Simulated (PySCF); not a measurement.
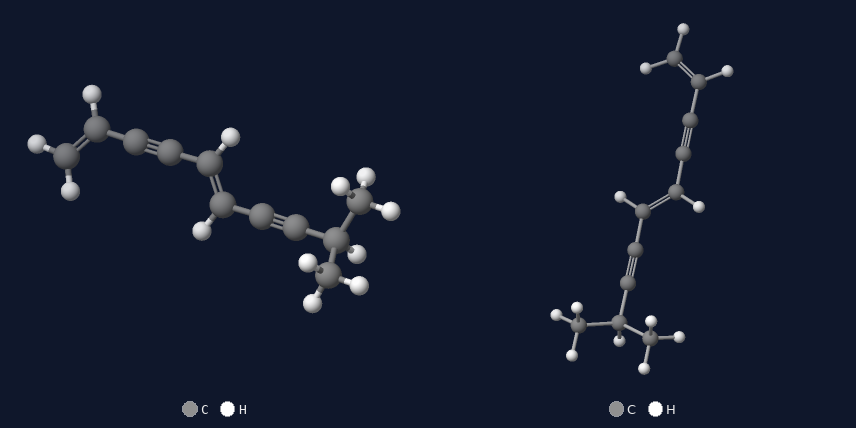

Both panels show the same species.

Computed geometry: PBE0-D3(BJ)/def2-SVP optimisation. No frequency run is at hand to confirm it as a minimum.

Question: Count the atoms of each element.

Answer: C₁₁H₁₂, 23 atoms: 11 carbon and 12 hydrogen.

Question: What is its SMILES?

Answer: C=CC#C/C=C/C#CC(C)C

The parts below concern this one geometry. Atoms keep their numbers from picture to picture.

Symmetry

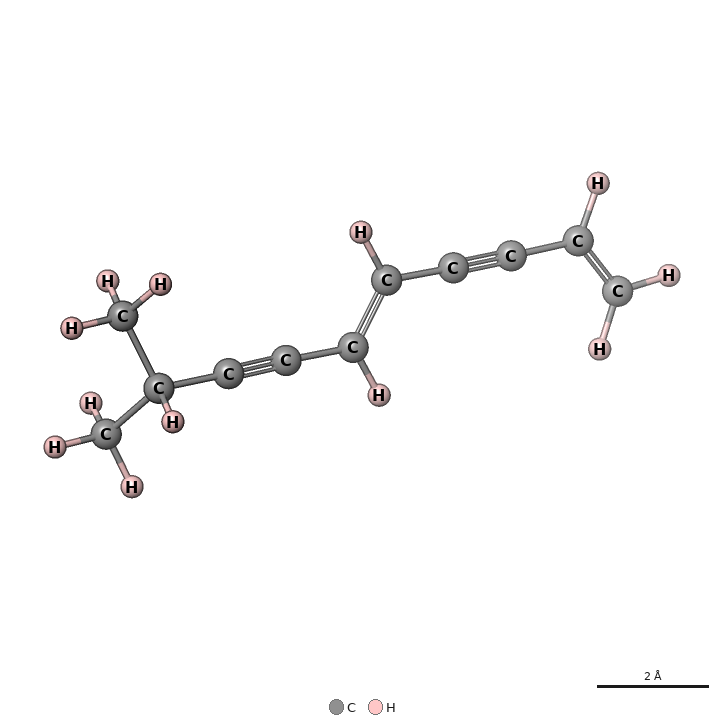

Distant atoms are faded towards the background colour. No frequency run is at hand to confirm it as a minimum. Masses are those of the most abundant isotopes; constants are for the rigid equilibrium geometry.

Question: What kind of rotor is it, and what are its rotational constants in cm⁻¹?

Answer: An asymmetric top (C1): A = 0.169, B = 0.00855, C = 0.00825 cm⁻¹. Ray's parameter κ is −1.00, close to the prolate limit.

NMR shielding

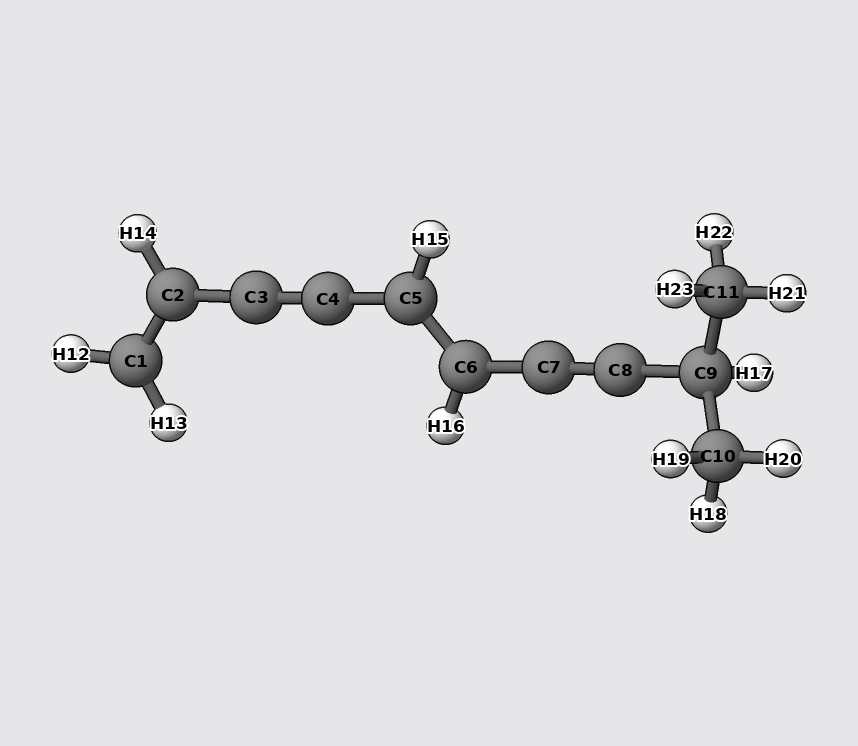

No frequency run is at hand to confirm it as a minimum. Properties computed with GIAO PBE0/pcSseg-1 NMR shielding, non-relativistic, IEF-PCM chloroform (PySCF 2.14.0). Principal shieldings σ11 ≤ σ22 ≤ σ33, span Ω = σ33 − σ11, skew κ = 3(σiso − σ22)/Ω.

Give the shielding tensors of the C atoms.

```tsv
atom	σ11	σ22	σ33	σiso	Ω	κ
C1	−79.5	51.5	162.1	44.7	241.6	−0.08
C2	−54.2	71.6	161.2	59.5	215.4	−0.17
C3	10.6	18.4	212.5	80.5	201.9	0.92
C4	15.4	17.0	225.1	85.8	209.8	0.98
C5	−58.7	73.2	154.0	56.2	212.7	−0.24
C6	−63.7	65.5	153.9	51.9	217.7	−0.19
C7	12.8	21.5	266.3	100.2	253.5	0.93
C8	−5.6	4.6	201.4	66.8	207.0	0.90
C9	152.8	160.0	168.7	160.5	16.0	0.09
C10	144.0	153.3	184.7	160.7	40.7	0.54
C11	143.6	153.4	184.5	160.5	41.0	0.52
```

Shieldings and span in ppm.

Dipole moment

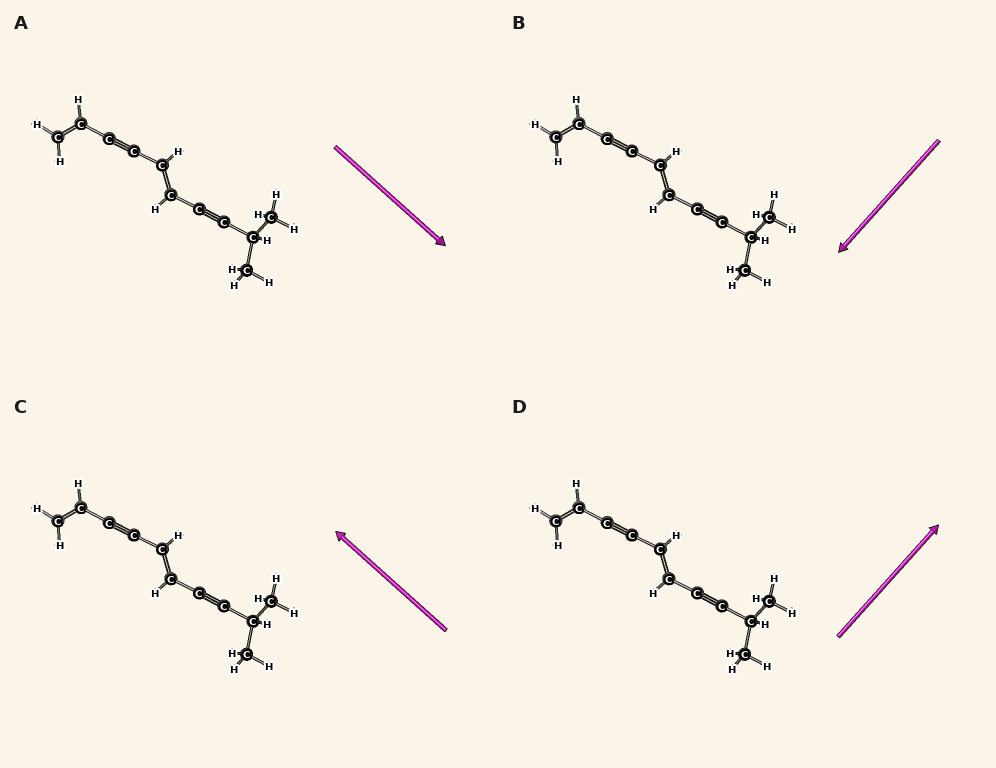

The same molecule four times, each with an arrow. No frequency run is at hand to confirm it as a minimum. Method: PBE0/pcSseg-1 in chloroform (IEF-PCM) (PySCF 2.14.0).

Question: Which arrow points along the dipole moment, from the negative to the positive end?

Answer: A. The dipole moment is 1.07 D.

Bond orders

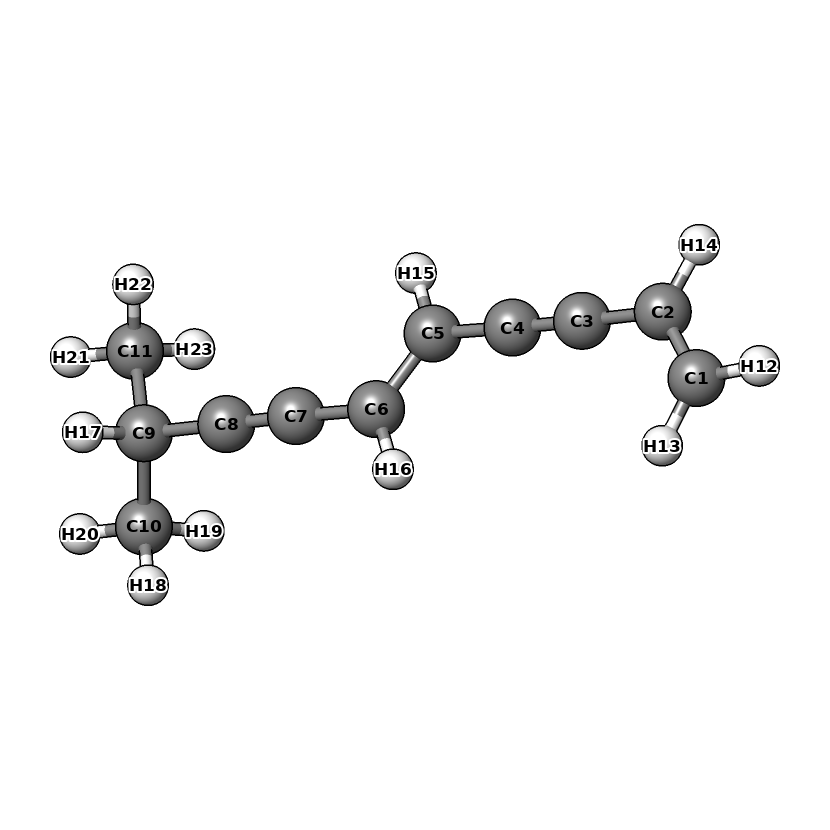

Every bond is drawn as one stick. No frequency run is at hand to confirm it as a minimum. Computed with PBE0/pcSseg-1 in chloroform (IEF-PCM) (PySCF 2.14.0).

Question: Which bond between heavy atoms has the highest Mayer bond order?

Answer: C7–C8, 2.33, at a length of 1.218 Å.

List the Mayer bond orders of C1–C2, C2–C3, C3–C4, C4–C5, C5–C6, C6–C7, C7–C8, C8–C9, C9–C10, C9–C11 (bonds between heavy atoms, one of each equivalent set).

```json
{"bond": "C1–C2", "Mayer order": "1.89", "length (Å)": "1.344"}
{"bond": "C2–C3", "Mayer order": "1.20", "length (Å)": "1.417"}
{"bond": "C3–C4", "Mayer order": "2.13", "length (Å)": "1.221"}
{"bond": "C4–C5", "Mayer order": "1.23", "length (Å)": "1.410"}
{"bond": "C5–C6", "Mayer order": "1.71", "length (Å)": "1.357"}
{"bond": "C6–C7", "Mayer order": "1.22", "length (Å)": "1.414"}
{"bond": "C7–C8", "Mayer order": "2.33", "length (Å)": "1.218"}
{"bond": "C8–C9", "Mayer order": "1.02", "length (Å)": "1.461"}
{"bond": "C9–C10", "Mayer order": "1.03", "length (Å)": "1.531"}
{"bond": "C9–C11", "Mayer order": "1.04", "length (Å)": "1.531"}
```

Wall time of the runs with 23 atoms in the input: PBE0/pcSseg-1 NMR shielding, 2.8 min; PBE0-D3(BJ)/def2-SVP geometry optimisation, 5.6 min. They ran on one thread (processor not recorded). Each time covers all that its run computed.
